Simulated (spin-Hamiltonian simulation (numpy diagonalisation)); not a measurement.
# A muon and two ¹H nuclei

Without an applied field, a muon's spin precesses in the fields of nearby nuclear moments. The curve is computed for a muon at rest with two ¹H nuclei on opposite sides, both 1.14 Å away, averaged over a powder.

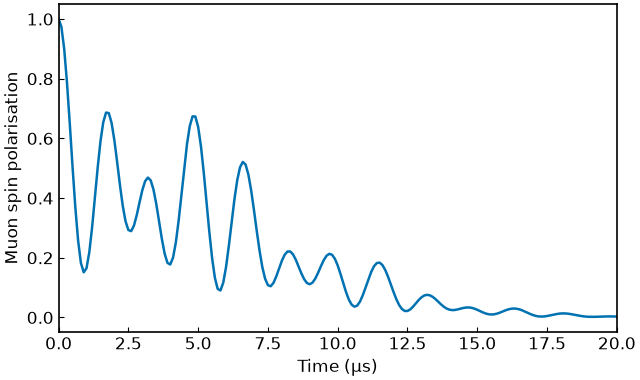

The polarisation first falls to 0.15 at 0.9 µs. Several frequencies overlap in the signal; the strongest parts are near 0.61 and 0.43 MHz. They scale with the dipolar frequency (μ₀/4π) h γ_μ γ_n / r³, 0.255 MHz for the ¹H nuclei, and so with 1/r³: with all distances 1 % longer the oscillation would be about 3 % slower. For this arrangement of nuclei a share of 0.49 doesn't oscillate. The whole curve is multiplied by a slow Gaussian damping (0.16 µs⁻¹) that stands for all other nuclei, so it tends to zero at long times.
